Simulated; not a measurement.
Frequency calculation, with input and output: CH4FGeN

System: CH4FGeN, SMILES N=[C](F)[GeH3].
Method: MP2/6-31G*, RHF.

The geometry was optimised with MP2/6-31G*.

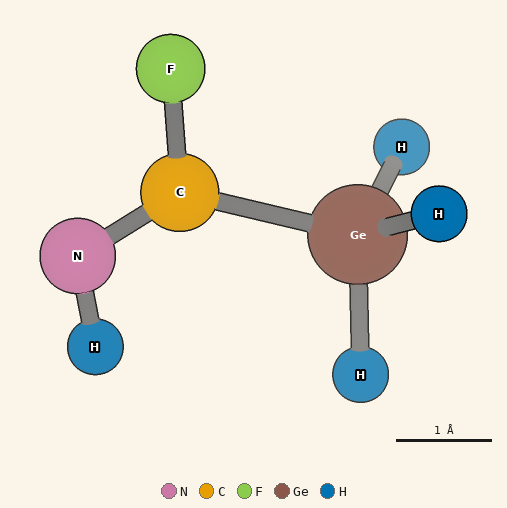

The structure (ball-and-stick view, seen at a tilt). Sticks mark near contacts. Bond lengths as drawn: C–F 1.37 Å, C–Ge 1.97 Å, C–N 1.27 Å, Ge–H 1.54 Å and H–N 1.02 Å.

### Input
```yaml
crystal:
  periodic: [false, false, false]
  atoms:
    - symbol: "N"
      position_ang: [1.924628, 0.221664, -0.347580]
    - symbol: C
      position_ang: [0.899629, 0.030491, 0.369776]
    - symbol: F
      position_ang: [1.110144, -0.121073, 1.711396]
    - symbol: Ge
      position_ang: [-1.025566, -0.103488, -0.038002]
    - symbol: H
      position_ang: [1.654250, 0.321192, -1.328567]
    - symbol: H
      position_ang: [-1.762901, 1.005162, 0.726846]
    - symbol: H
      position_ang: [-1.186238, 0.075622, -1.557250]
    - symbol: H
      position_ang: [-1.521847, -1.486571, 0.407580]
basis:
  gaussian: {orbitals: "6-31G*"}
correlation: {method: mp2}
phonons: {temperatures: {t_min: 298.15, t_max: 298.15, t_step: 1}}
```

Hardware: 1 thread of AMD EPYC 7571, 64 GiB of memory available, shared host.

Run as:
```bash
dft run in.yaml --threads 1 --pin off --max-ram 3480MiB --events-out events.jsonl --progress --plain --runs-dir runs
```

### The program's output
```
Functional definition: HF
  name "HF"
  exchange = exact_x
  correlation = 0
these checks for a lower state are left out or cut short: cluster_reference
947 factors; integrals over basis functions are off by at most 4.4e-4 eV
mean field evaluation 1: about -61742.8989 eV, gradient 3.4e1 eV
mean field evaluation 2: about -61742.9578 eV, gradient 3.5e1 eV
mean field evaluation 4: about -61745.7976 eV, gradient 3.3e0 eV
mean field evaluation 8: about -61745.8616 eV, gradient 2.2e-1 eV
mean field -61745.86194023 eV, -2269.1185734550 hartree, gradient 3.9e-6 eV, S^2 0.000000; 0 other end points of the search recorded, 0 dependent functions left out
12 core orbitals not correlated: weight in the atoms' cores, before any rotation towards them, 1.000 or more for the frozen orbitals, at most 0.000 for the correlated occupied ones
reference -61745.86194023 eV, -2269.1185734550 hartree; 17, 17 occupied and 59, 59 virtual orbitals, 947 factors
second order -19.40997138 eV of doubles, -0.00000000 eV of singles
the calculation of the forces begins
these checks for a lower state are left out or cut short: starts, cluster_reference, orbital_swaps, neighbouring_geometries, increment
947 factors; integrals over basis functions are off by at most 4.4e-4 eV
mean field evaluation 16: about -61745.8560 eV, gradient 1.7e-1 eV
mean field -61745.85609745 eV, -2269.1183587370 hartree, gradient 6.6e-6 eV, S^2 0.000000; 0 other end points of the search recorded, 0 dependent functions left out
[... from here on the field's lines of each further geometry are left out, up to the last ...]
12 core orbitals not correlated: weight in the atoms' cores, before any rotation towards them, 1.000 or more for the frozen orbitals, at most 0.000 for the correlated occupied ones
reference -61745.86187185 eV, -2269.1185709422 hartree; 17, 17 occupied and 59, 59 virtual orbitals, 947 factors
second order -19.41002954 eV of doubles, -0.00000000 eV of singles
the calculation of the forces begins
these checks for a lower state are left out or cut short: starts, cluster_reference, orbital_swaps, neighbouring_geometries, increment
947 factors; integrals over basis functions are off by at most 4.4e-4 eV
mean field -61745.86198703 eV, -2269.1185751748 hartree, gradient 1.9e-6 eV, S^2 0.000000; 0 other end points of the search recorded, 0 dependent functions left out
12 core orbitals not correlated: weight in the atoms' cores, before any rotation towards them, 1.000 or more for the frozen orbitals, at most 0.000 for the correlated occupied ones
reference -61745.86198703 eV, -2269.1185751748 hartree; 17, 17 occupied and 59, 59 virtual orbitals, 947 factors
second order -19.40991532 eV of doubles, -0.00000000 eV of singles
the calculation of the forces begins
Total energy: -61765.27191161 eV, -2269.8318767468 hartree
Atom 0 at     1.924628     0.221664    -0.347580 Å, force    -0.000732    -0.000323     0.000160 eV/Å
Atom 1 at     0.899629     0.030491     0.369776 Å, force     0.000090     0.000363    -0.000346 eV/Å
Atom 2 at     1.110144    -0.121073     1.711396 Å, force     0.000197    -0.000028     0.000143 eV/Å
Atom 3 at    -1.025566    -0.103488    -0.038002 Å, force     0.000131    -0.000165     0.000114 eV/Å
Atom 4 at     1.654250     0.321192    -1.328567 Å, force     0.000158     0.000092     0.000140 eV/Å
Atom 5 at    -1.762901     1.005162     0.726846 Å, force     0.000138     0.000226    -0.000149 eV/Å
Atom 6 at    -1.186238     0.075622    -1.557250 Å, force    -0.000078    -0.000001     0.000126 eV/Å
Atom 7 at    -1.521847    -1.486571     0.407580 Å, force     0.000095    -0.000164    -0.000189 eV/Å
Dipole moment:    -0.534804    -0.003184    -0.378984 e Å
Vibrations: 104.31 217.53 351.39 380.42 597.47 656.37 690.26 844.71 900.14 901.55 909.88 1018.55 1284.88 1709.78 2189.83 2206.64 2210.42 3531.35 cm⁻¹, zero-point energy 1.283576 eV
Checks for a lower state left out: cluster_reference
```

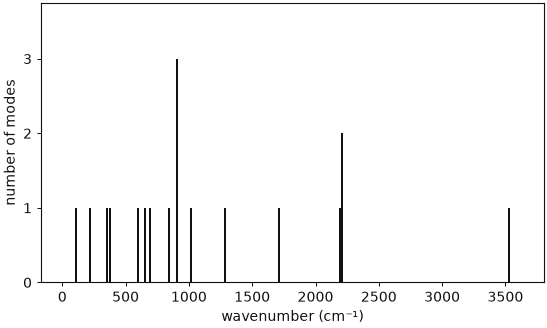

Harmonic vibrational wavenumbers from the force constants; neighbouring modes closer than 16 cm⁻¹ are counted in one stick. 18 modes from 104 to 3531 cm⁻¹, none imaginary.

### Summary

- outcome: converged
- total energy: −2269.831877 hartree
- SCF energy: −2269.118573 hartree
- MP2 energy: −2269.831877 hartree
- correlation energy: −0.713303 hartree
- basis functions: 88
- largest force: 0.001 eV/Å
- SCF solution under orbital rotations: stable
- zero-point energy: 0.047171 hartree
- wavenumbers, lowest and highest: 104 and 3531 cm⁻¹
- wall time: 7.4 min
- peak memory: 0.21 GiB
